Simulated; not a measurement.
**InAs (Cmcm): the structure under pressure**

The task, for InAs (Cmcm): follow the structure under pressure.

Computed with an electronic-structure code (DFT PBE, scalar-relativistic, plane waves, PAW, unless a step's input says otherwise).

### 1 Starting point

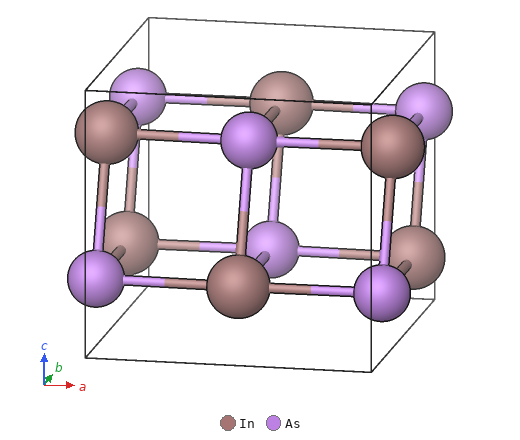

The starting structure, seen slightly off an axis (indium brown, arsenic purple). The cell drawn here is the conventional one.

Structure file:

```
CELL_PARAMETERS angstrom
2.65000 -2.80000 0.00000
2.65000 2.80000 0.00000
0.00000 0.00000 5.00000
ATOMIC_POSITIONS crystal
In 0.34000 0.66000 0.25000
In 0.66000 0.34000 0.75000
As 0.83000 0.17000 0.25000
As 0.17000 0.83000 0.75000
```

### 2 Cell and atoms relaxed at 20 GPa

input.yaml

```yaml
crystal:
  lattice:
    - [2.65, -2.8, 0.0]
    - [2.65, 2.8, 0.0]
    - [0.0, 0.0, 5.0]
  atoms:
    - { symbol: In, position: [0.34, 0.66, 0.25] }
    - { symbol: In, position: [0.66, 0.34, 0.75] }
    - { symbol: As, position: [0.83, 0.17, 0.25] }
    - { symbol: As, position: [0.17, 0.83, 0.75] }
scf:
  occupations: { method: gaussian, width: 0.1 }
output:
  forces: true
  stress: true
  eigenvalues: true
  write_density: true
  write_potential: true
  elf: true
  volumetric_format: npy
hamiltonian:
  xc: pbe
basis:
  ecutwfc: 500
kpoints:
  mp_grid: { grid: [14, 14, 12] }
relax:
  f_tol: 0.005
  max_steps: 60
  cell: { stress_tol: 0.05, p_target: 20 }
```

Run with:

```sh
$ dft run input.yaml --threads 2 --pin off --max-ram 6144MiB --backend cpu --events-out ev --progress --plain --runs-dir out
```

The program printed:

```text
Warning: RAYON_NUM_THREADS=2 ignored (pool sized by the plan → 2); use --threads N
Engine: dft, aarch64-unknown-linux-gnu
Pseudopotentials: kind: paw
Pseudopotential: In, paw, valence charge 13, recommended cutoff 420 eV (normal), In.paw
Pseudopotential: As, paw, valence charge 15, recommended cutoff 420 eV (normal), As.paw
Functional definition: PBE
  parameter kappa = 0.804
  parameter beta = 0.06672455060314922
  exchange = pbe_x(kappa = kappa, mu = beta*pi^2/3)
  correlation = pbe_c(beta = beta)
Crystal: 4 atoms, lattice volume = 74.200 Å³
Basis set: ecut = 500 eV, 1881 PW (Γ), exchange–correlation on 60×60×80 points (8 copies of the dense FFT grid, shifted against one another)
Bands: 34, of which v1, the nominal top of the filled ones, is band 28 counted from 1 (27 counted from 0)
Symmetry: 8 space group operations
Space group: Cmcm (ITA 63), of the structure as read, at distance tolerance 4.2e-5 Å
k-points: 399 of 2352
Non-local potential: In, projectors of the file, l = 0: 2, l = 1: 2, l = 2: 2, l = 3: 2
Non-local potential: As, projectors of the file, l = 0: 2, l = 1: 2, l = 2: 3, l = 3: 1
PAW form: soft (Blöchl's): semilocal exchange-correlation on the pseudo side does not see the compensation charge
PAW one-centre angular grid: In, 590 points (default); XC on 64 Gauss nodes
PAW one-centre angular grid: As, 590 points (default); XC on 64 Gauss nodes
Initial density: superposition of atomic densities (neutral atoms: chi_scale 0, normalization atom), corrected by the library's trained network
Initial wavefunctions: pseudopotential atomic-orbital guess
Functional: x = pbe(κ = 0.804, μ = 0.2195149727645171), c = pbe(β = 0.06672455060314922)
SCF iter   1: F=—  HF=-20906.807139 eV  |F-HF|=—  |Δ(HF+E_count)|=         —  Δρ=1.72e-3  dr2=2.48e-3  ethr=1.77e-3  ⟨swp⟩=6.7  Hψ=58263  notcnv=0  defer=2
preconditioner: auto → Kerker (q_TF=auto, 2.603 Å⁻¹)  [metal: Δε(μ)=0.006 eV  Ē_g=14.799 eV  σ=0.100 eV  W_gap=0.03  n_scr=24 (ndim 8)  ℏωp=25.9 eV  f_vac=0.000  D(μ)=1.31/eV (n_scr^D=6)]
SCF iter   2: F=—  HF=-20906.805380 eV  |F-HF|=—  |Δ(HF+E_count)|=   1.76e-3  Δρ=1.15e-3  dr2=1.06e-3  ethr=4.43e-6  ⟨swp⟩=2.0  Hψ=23071  notcnv=0  defer=5
SCF iter   3: F=—  HF=-20906.805401 eV  |F-HF|=—  |Δ(HF+E_count)|=   2.09e-5  Δρ=4.06e-4  dr2=1.09e-4  ethr=1.90e-6  ⟨swp⟩=2.0  Hψ=24211  notcnv=0  defer=5
SCF iter   4: F=—  HF=-20906.805241 eV  |F-HF|=—  |Δ(HF+E_count)|=   1.60e-4  Δρ=2.32e-4  dr2=2.43e-5  ethr=1.95e-7  ⟨swp⟩=2.0  Hψ=24213  notcnv=0  defer=5
SCF iter   5: F=—  HF=-20906.805211 eV  |F-HF|=—  |Δ(HF+E_count)|=   2.95e-5  Δρ=5.76e-5  dr2=2.27e-6  ethr=4.33e-8  ⟨swp⟩=2.0  Hψ=24086  notcnv=0  defer=5
SCF iter   6: F=—  HF=-20906.805211 eV  |F-HF|=—  |Δ(HF+E_count)|=   2.42e-7  Δρ=1.71e-5  dr2=2.20e-7  ethr=4.05e-9  ⟨swp⟩=2.0  Hψ=24208  notcnv=0  defer=5
SCF iter   7: F=-20906.805211 eV  HF=-20906.805211 eV  |F-HF|=3.38e-8  |Δ(HF+E_count)|=   4.77e-8  Δρ=7.79e-6  dr2=3.71e-8  ethr=1.79e-10  ⟨swp⟩=11.4  Hψ=96045  notcnv=0
SCF 1 converged in 7 iterations: F = -20906.805211 eV  dr2 = 3.71e-8
relax step   1: F+E_penalty+E_count = -20906.80521138 eV  Δ(F+E_penalty+E_count) = +0.000e0 eV  max|allowed force component| = 1.216e-1 eV/Å  Δτ_max = 0.0000 Å  P = +24.632 GPa  Ω = 74.200 Å³  (7 SCF iters, dr2 threshold 1.00e-7 eV, accepted)
Crystal: 4 atoms, lattice volume = 80.555 Å³
Basis set: ecut = 500 eV, 2025 PW (Γ), exchange–correlation on 60×60×80 points (8 copies of the dense FFT grid, shifted against one another)
Initial density: handed on by an earlier stage of this run
Initial wavefunctions: those handed on with the density
iter 1 solved again at ethr=2.44e-5 eV; its pass at ethr=3.10e-3 eV (dr2=1.37e-2 eV) is discarded
SCF iter   1: F=—  HF=-20907.554478 eV  |F-HF|=—  |Δ(HF+E_count)|=         —  Δρ=4.80e-3  dr2=1.36e-2  ethr=2.44e-5  ⟨swp⟩=1.1  Hψ=76884  notcnv=0
preconditioner: auto → Kerker (q_TF=auto, 2.568 Å⁻¹)  [metal: Δε(μ)=0.013 eV  Ē_g=14.422 eV  σ=0.100 eV  W_gap=0.07  n_scr=24 (ndim 8)  ℏωp=24.8 eV  f_vac=0.000  D(μ)=1.53/eV (n_scr^D=6)]
SCF iter   2: F=—  HF=-20907.551737 eV  |F-HF|=—  |Δ(HF+E_count)|=   2.74e-3  Δρ=2.59e-3  dr2=4.22e-3  ethr=2.43e-5  ⟨swp⟩=2.0  Hψ=20547  notcnv=0
SCF iter   3: F=—  HF=-20907.551148 eV  |F-HF|=—  |Δ(HF+E_count)|=   5.88e-4  Δρ=4.81e-4  dr2=1.85e-4  ethr=7.53e-6  ⟨swp⟩=2.0  Hψ=20252  notcnv=0
SCF iter   4: F=—  HF=-20907.551168 eV  |F-HF|=—  |Δ(HF+E_count)|=   1.97e-5  Δρ=1.79e-4  dr2=2.28e-5  ethr=3.30e-7  ⟨swp⟩=2.0  Hψ=24779  notcnv=0
SCF iter   5: F=—  HF=-20907.551162 eV  |F-HF|=—  |Δ(HF+E_count)|=   6.14e-6  Δρ=6.54e-5  dr2=3.60e-6  ethr=4.07e-8  ⟨swp⟩=2.0  Hψ=24759  notcnv=0
SCF iter   6: F=—  HF=-20907.551162 eV  |F-HF|=—  |Δ(HF+E_count)|=   6.51e-7  Δρ=2.00e-5  dr2=4.48e-7  ethr=6.43e-9  ⟨swp⟩=2.0  Hψ=24724  notcnv=0
SCF iter   7: F=-20907.551162 eV  HF=-20907.551162 eV  |F-HF|=5.82e-11  |Δ(HF+E_count)|=   5.52e-8  Δρ=4.64e-6  dr2=1.99e-8  ethr=7.14e-10  ⟨swp⟩=9.1  Hψ=89113  notcnv=0
SCF 2 converged in 7 iterations: F = -20907.551162 eV  dr2 = 1.99e-8
relax step   2: F+E_penalty+E_count = -20907.55116244 eV  Δ(F+E_penalty+E_count) = -7.460e-1 eV  max|allowed force component| = 6.230e-2 eV/Å  Δτ_max = 0.0498 Å  P = +13.241 GPa  Ω = 80.555 Å³  energy of the carried Pulay correction = -5.937e-4 eV  (7 SCF iters, dr2 threshold 4.00e-7 eV, rejected (line search))
Crystal: 4 atoms, lattice volume = 76.715 Å³
Basis set: ecut = 500 eV, 1933 PW (Γ), exchange–correlation on 60×60×80 points (8 copies of the dense FFT grid, shifted against one another)
iter 1 solved again at ethr=5.69e-6 eV; its pass at ethr=3.10e-3 eV (dr2=3.18e-3 eV) is discarded
SCF iter   1: F=—  HF=-20907.160989 eV  |F-HF|=—  |Δ(HF+E_count)|=         —  Δρ=2.50e-3  dr2=3.24e-3  ethr=5.69e-6  ⟨swp⟩=2.1  Hψ=70331  notcnv=0
preconditioner: auto → Kerker (q_TF=auto, 2.589 Å⁻¹)  [metal: Δε(μ)=0.013 eV  Ē_g=14.631 eV  σ=0.100 eV  W_gap=0.07  n_scr=24 (ndim 8)  ℏωp=25.4 eV  f_vac=0.000  D(μ)=1.40/eV (n_scr^D=6)]
SCF iter   2: F=—  HF=-20907.160381 eV  |F-HF|=—  |Δ(HF+E_count)|=   6.08e-4  Δρ=1.38e-3  dr2=1.03e-3  ethr=5.69e-6  ⟨swp⟩=2.0  Hψ=20457  notcnv=0
SCF iter   3: F=—  HF=-20907.160255 eV  |F-HF|=—  |Δ(HF+E_count)|=   1.27e-4  Δρ=2.45e-4  dr2=4.28e-5  ethr=1.85e-6  ⟨swp⟩=3.0  Hψ=25281  notcnv=0
SCF iter   4: F=—  HF=-20907.160237 eV  |F-HF|=—  |Δ(HF+E_count)|=   1.72e-5  Δρ=1.11e-4  dr2=7.60e-6  ethr=7.64e-8  ⟨swp⟩=2.0  Hψ=24772  notcnv=0
SCF iter   5: F=—  HF=-20907.160240 eV  |F-HF|=—  |Δ(HF+E_count)|=   2.93e-6  Δρ=3.62e-5  dr2=1.00e-6  ethr=1.36e-8  ⟨swp⟩=2.4  Hψ=22469  notcnv=0
SCF iter   6: F=—  HF=-20907.160239 eV  |F-HF|=—  |Δ(HF+E_count)|=   1.38e-6  Δρ=9.77e-6  dr2=9.60e-8  ethr=1.79e-9  ⟨swp⟩=2.8  Hψ=20718  notcnv=0
SCF iter   7: F=—  HF=-20907.160239 eV  |F-HF|=—  |Δ(HF+E_count)|=   1.55e-8  Δρ=2.42e-6  dr2=4.48e-9  ethr=1.71e-10  ⟨swp⟩=2.8  Hψ=20493  notcnv=0
SCF iter   8: F=—  HF=-20907.160239 eV  |F-HF|=—  |Δ(HF+E_count)|=  4.37e-10  Δρ=5.83e-7  dr2=2.58e-10  ethr=8.00e-12  ⟨swp⟩=3.0  Hψ=25036  notcnv=0
SCF iter   9: F=-20907.160239 eV  HF=-20907.160239 eV  |F-HF|=1.09e-11  |Δ(HF+E_count)|=  4.00e-11  Δρ=1.61e-7  dr2=1.13e-11  ethr=1.00e-12  ⟨swp⟩=6.0  Hψ=58578  notcnv=0
SCF 3 converged in 9 iterations: F = -20907.160239 eV  dr2 = 1.13e-11
relax step   3: F+E_penalty+E_count = -20907.16023889 eV  Δ(F+E_penalty+E_count) = -3.550e-1 eV  max|allowed force component| = 2.980e-2 eV/Å  Δτ_max = 0.0252 Å  P = +19.501 GPa  Ω = 76.715 Å³  energy of the carried Pulay correction = -2.409e-4 eV  (9 SCF iters, accepted)
[... 9 lines left out ...]
relax step   4: F+E_penalty+E_count = -20907.15178856 eV  Δ(F+E_penalty+E_count) = +8.450e-3 eV  max|allowed force component| = 2.988e-2 eV/Å  Δτ_max = 0.0051 Å  P = +19.660 GPa  Ω = 76.631 Å³  energy of the carried Pulay correction = -2.330e-4 eV  (4 SCF iters, dr2 threshold 4.00e-7 eV, accepted)
[... 10 lines left out ...]
relax step   5: F+E_penalty+E_count = -20907.14957246 eV  Δ(F+E_penalty+E_count) = +2.216e-3 eV  max|allowed force component| = 1.827e-2 eV/Å  Δτ_max = 0.0316 Å  P = +19.930 GPa  Ω = 76.587 Å³  energy of the carried Pulay correction = -2.288e-4 eV  (6 SCF iters, dr2 threshold 4.00e-7 eV, accepted)
[... 10 lines left out ...]
relax step   6: F+E_penalty+E_count = -20907.15773845 eV  Δ(F+E_penalty+E_count) = -8.166e-3 eV  max|allowed force component| = 5.981e-3 eV/Å  Δτ_max = 0.0123 Å  P = +19.918 GPa  Ω = 76.650 Å³  energy of the carried Pulay correction = -2.348e-4 eV  (6 SCF iters, dr2 threshold 3.66e-8 eV, accepted)
[... 8 lines left out ...]
relax step   7: F+E_penalty+E_count = -20907.15323861 eV  Δ(F+E_penalty+E_count) = +4.500e-3 eV  max|allowed force component| = 1.078e-3 eV/Å  Δτ_max = 0.0015 Å  P = +19.999 GPa  Ω = 76.614 Å³  energy of the carried Pulay correction = -2.314e-4 eV  (4 SCF iters, dr2 threshold 2.98e-8 eV, accepted)
Initial wavefunctions: pseudopotential atomic-orbital guess (no wavefunctions were taken with the density)
iter 1 solved again at ethr=1.83e-7 eV; its pass at ethr=3.10e-3 eV (dr2=1.03e-4 eV) is discarded
SCF iter   1: F=—  HF=-20907.153555 eV  |F-HF|=—  |Δ(HF+E_count)|=         —  Δρ=4.42e-5  dr2=1.56e-7  ethr=1.83e-7  ⟨swp⟩=2.2  Hψ=85524  notcnv=0
SCF iter   2: F=—  HF=-20907.153560 eV  |F-HF|=—  |Δ(HF+E_count)|=   5.22e-6  Δρ=2.33e-5  dr2=5.50e-8  ethr=2.79e-10  ⟨swp⟩=2.1  Hψ=24868  notcnv=0
SCF iter   3: F=—  HF=-20907.153561 eV  |F-HF|=—  |Δ(HF+E_count)|=   1.15e-6  Δρ=5.18e-6  dr2=6.49e-9  ethr=9.82e-11  ⟨swp⟩=2.2  Hψ=19435  notcnv=0
SCF iter   4: F=—  HF=-20907.153561 eV  |F-HF|=—  |Δ(HF+E_count)|=   3.50e-8  Δρ=1.07e-6  dr2=7.95e-10  ethr=1.16e-11  ⟨swp⟩=2.0  Hψ=24768  notcnv=0
SCF iter   5: F=—  HF=-20907.153561 eV  |F-HF|=—  |Δ(HF+E_count)|=   1.28e-9  Δρ=5.93e-7  dr2=2.24e-10  ethr=1.42e-12  ⟨swp⟩=2.0  Hψ=23170  notcnv=0
SCF iter   6: F=-20907.153561 eV  HF=-20907.153561 eV  |F-HF|=1.09e-11  |Δ(HF+E_count)|=  4.91e-10  Δρ=9.62e-8  dr2=3.80e-12  ethr=1.00e-12  ⟨swp⟩=5.0  Hψ=61688  notcnv=0
SCF 8 converged in 6 iterations: F = -20907.153561 eV  dr2 = 3.80e-12
relax step   8: F+E_penalty+E_count = -20907.15356098 eV  Δ(F+E_penalty+E_count) = -3.224e-4 eV  max|allowed force component| = 1.049e-3 eV/Å  Δτ_max = 0.0000 Å  P = +20.003 GPa  Ω = 76.614 Å³  stress off target by 1.47e-2 GPa  SCF on the basis re-selected at this cell (its energy is not comparable with the rows above)  (6 SCF iters)
basis re-selected at this cell: Δ(F+E_penalty+E_count) = -3.224e-4 eV, ΔP = +0.003 GPa vs the last step (what re-selecting the basis moved, of the pressure what is left beyond the Pulay correction that the steps carried, after the strain that the cell walked since its last selection, with what the two solves' SCF thresholds leave and, on support functions, any second-order correction that the steps lacked; it is no measure of the basis error at this ecutwfc). This SCF's stress stands 1.47e-2 GPa from its target on what of the cell is left free (relax.cell.stress_tol is 5.00e-2 GPa) and its largest allowed force component is 1.05e-3 eV/Å (relax.f_tol is 5.00e-3 eV/Å): within both
SCF converged after 6 iterations
Free energy (F): -20907.153561 eV
Harris-Foulkes:  -20907.153561 eV  (|F-HF|=1.09e-11)
Internal energy: -20907.146793 eV  (E = F + TS)
E sigma→0 (E₀):  -20907.150177 eV
Entropy (-TS):   -0.006768 eV (-1.692 meV/atom)
Fermi energy:    13.645272 eV
--- Per-component energies (eV) ---
  E_band       = -332.235690
  E_kinetic    = 703.556319
  E_local      = -4874.544529  (includes V_loc(G=0)·N_el)
  E_nonlocal   = -606.539340
  E_hartree    = 2475.905296
  E_xc         = -594.985991
  E_vxc        = -365.169761  (∫ρ·V_xc dr)
  E_paw        = -11979.613489  (= ΣΔE_a)
  E_vpaw       = -141.348990  (= ΣTr[D̂ρ^β])
  E_aug_tail   = 0.000003  (compensation charges beyond the density's cutoff)
  E_ewald      = -6030.925062
  E_smearing   = -0.006768  (= −TS)
  E_closure    = -0.000000  (closes the sum)
  Σ components = -20907.153561   (vs F -20907.153561, Δ=0.00e0)
--- Forces (eV/Å), atoms counted from 1 ---
  atom   1  In     0.00000000     0.00104905     0.00000000
  atom   2  In    -0.00000000    -0.00104905    -0.00000000
  atom   3  As     0.00000000    -0.00100740     0.00000000
  atom   4  As    -0.00000000     0.00100740    -0.00000000
  max |Σ_I F_I| component: 6.94e-18 eV/Å
--- Stress (GPa, compression-positive) ---
       19.992751       0.000000       0.000000
        0.000000      20.000107      -0.000000
        0.000000      -0.000000      20.014733
  P = ⅓ Tr σ = 20.0025 GPa (200.025 kbar)
--- Band table (eV; the first three rows and the last of 399) ---
  k-point 0: bands = ["-21.9022", "-21.8990", "-21.8963", "-21.8861", "-21.8725", "-21.8688", "-21.8683", "-21.8670", "-21.8669", "-21.8655", "-1.6666", "-1.2905", "-1.2456", "-1.2401", "-1.1738", "-1.1548", "-1.1321", "-1.1267", "-1.0676", "-1.0085", "-0.3123", "3.9429", "7.4973", "10.1735", "10.3835", "10.5841", "12.3626", "13.7995", "13.9147", "14.2090", "17.5033", "18.9552", "20.2381", "20.8477"]
  k-point 1: bands = ["-21.9022", "-21.8991", "-21.8961", "-21.8863", "-21.8724", "-21.8689", "-21.8684", "-21.8670", "-21.8668", "-21.8654", "-1.6610", "-1.2841", "-1.2515", "-1.2423", "-1.1788", "-1.1532", "-1.1354", "-1.1226", "-1.0649", "-1.0094", "-0.2730", "3.7588", "7.6682", "10.2116", "10.4963", "10.6129", "12.3339", "13.1296", "13.8038", "14.9195", "17.4800", "19.0725", "19.9342", "20.8365"]
  k-point 2: bands = ["-21.9021", "-21.8993", "-21.8956", "-21.8869", "-21.8721", "-21.8690", "-21.8686", "-21.8674", "-21.8664", "-21.8651", "-1.6443", "-1.2717", "-1.2662", "-1.2473", "-1.1916", "-1.1479", "-1.1441", "-1.1117", "-1.0588", "-1.0104", "-0.1548", "3.3069", "8.0685", "10.3251", "10.6977", "10.8400", "12.2483", "12.3508", "13.5187", "15.7967", "17.4286", "19.3609", "19.3914", "20.8060"]
  k-point 398: bands = ["-21.9004", "-21.9004", "-21.8915", "-21.8915", "-21.8708", "-21.8708", "-21.8681", "-21.8681", "-21.8626", "-21.8626", "-1.5964", "-1.5964", "-1.3057", "-1.3057", "-1.1450", "-1.1450", "-1.0814", "-1.0814", "-1.0320", "-1.0320", "3.6602", "3.6602", "7.7959", "7.7959", "8.5283", "8.5283", "8.7557", "8.7557", "16.2928", "16.2928", "19.0060", "19.0060", "21.0516", "21.0516"]
--- Relaxed structure (7 steps of the walk, 6 accepted, 1 SCFs on fresh bases) ---
  F+E_penalty+E_count = -20907.15356098 eV   max|allowed force component| = 1.049e-3 eV/Å   (the final SCF, on the basis selected at the relaxed cell)
  cell:  # Å, volume = 76.6142 Å³
    - [2.6808674185474217, -2.768039710873763, 8.776902936067392e-33]
    - [2.6808674185474217, 2.768039710873763, -1.4895527176093479e-33]
    - [6.874858696658532e-33, -9.166478262211376e-33, 5.162163544065399]
  atoms:
    - { symbol: In, position: [0.3267083726870307, 0.6732916273129695, 0.25] }
    - { symbol: In, position: [0.6732916273129695, 0.3267083726870307, 0.7500000000000001] }
    - { symbol: As, position: [0.8210888529614353, 0.1789111470385647, 0.25] }
    - { symbol: As, position: [0.1789111470385647, 0.8210888529614353, 0.7500000000000001] }
```

It took 5.8 min on 2 threads of Arm Neoverse V1, shared host; peak memory 1.1 GiB.

Step by step:

| step | energy from step 1 (eV/cell) | largest force component (eV/Å) | pressure (GPa) | volume (Å³) |
| --- | --- | --- | --- | --- |
| 1 | 0.0000 | 0.1216 | 24.63 | 74.20 |
| 2 | -0.7460 | 0.0623 | 13.24 | 80.56 |
| 3 | -0.3550 | 0.0298 | 19.50 | 76.72 |
| 4 | -0.3466 | 0.0299 | 19.66 | 76.63 |
| 5 | -0.3444 | 0.0183 | 19.93 | 76.59 |
| 6 | -0.3525 | 0.0060 | 19.92 | 76.65 |
| 7 | -0.3480 | 0.0011 | 20.00 | 76.61 |
| 8 | -0.3484 | 0.0010 | 20.00 | 76.61 |

Step 1 is the start. Step 8 repeats the geometry before it on a plane-wave basis chosen anew for that cell, so its energy need not be comparable with the rows above. Step 2 was tried and not accepted.

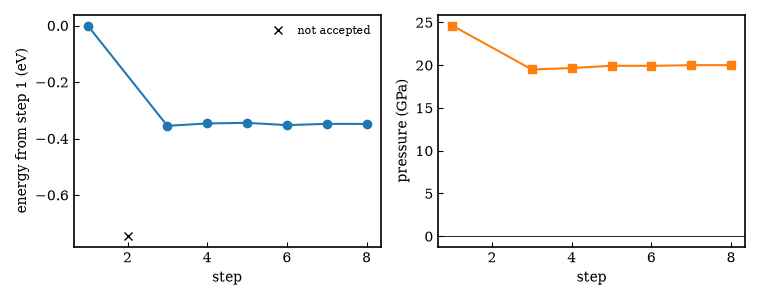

Energy and pressure along the relaxation.

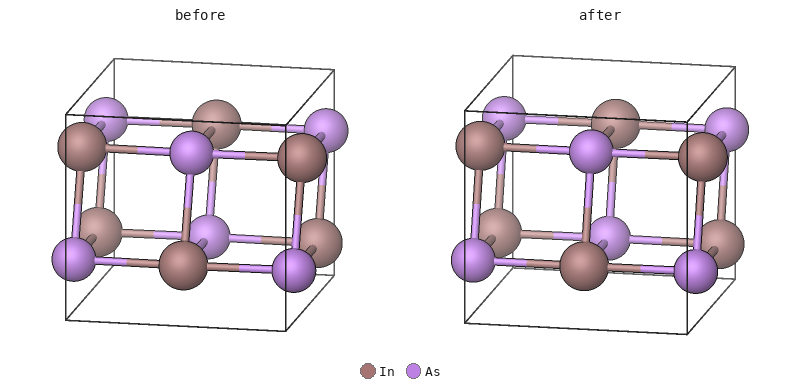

Before and after, at one scale.

Lengths and angles in the start's conventional setting:

«Before» is this run's own start.

|  | before | after | change |
| --- | --- | --- | --- |
| a (Å) | 5.300 | 5.362 | +1.2 % |
| b (Å) | 5.600 | 5.536 | -1.1 % |
| c (Å) | 5.000 | 5.162 | +3.2 % |
| volume (Å³/atom) | 18.55 | 19.15 | +3.3 % |
| shortest distance (Å) | 2.651 | 2.681 | +1.1 % |
| space group (0.01 Å) | Cmcm | Cmcm | same |

Forces and stress were held to the start's 8 operations: a distortion of lower symmetry was not tested.

Axes a, b and c in the maps are those of this run's conventional cell (a, b, c = 5.362, 5.536, 5.162 Å).

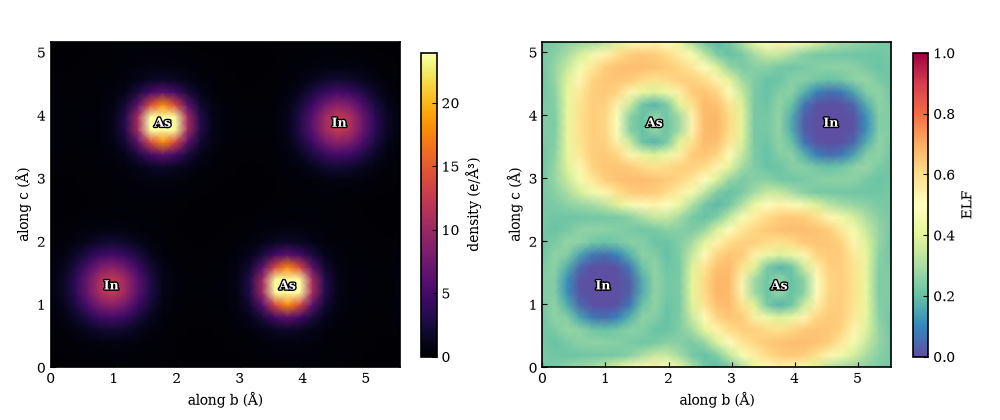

Density (left) and ELF (right) in a lattice plane of the grid's cell (edges 5.54 and 5.16 Å, at 0.500 of the third edge), which holds In and As. Only atoms in the plane are labelled; the density scale stops at 23.93 e/Å³. Both are smooth fields of the valence electrons: close to the nuclei they are not physical.

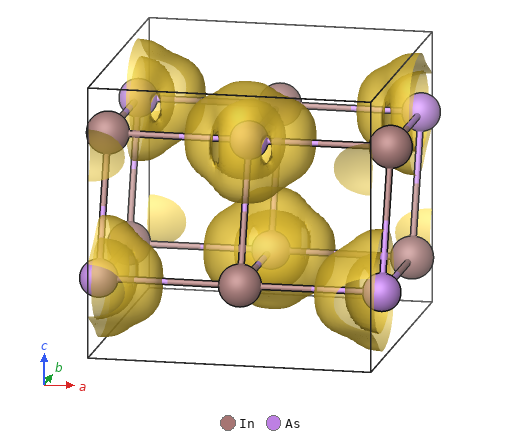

Surface of ELF = 0.62, drawn in one cell.

Maxima of ELF outside the ion cores: 0.71 on the As–In line, 1.0 Å from As; 0.68 in the shell around As, 1.0 Å from As.

(Continued in part 2 of 4.)
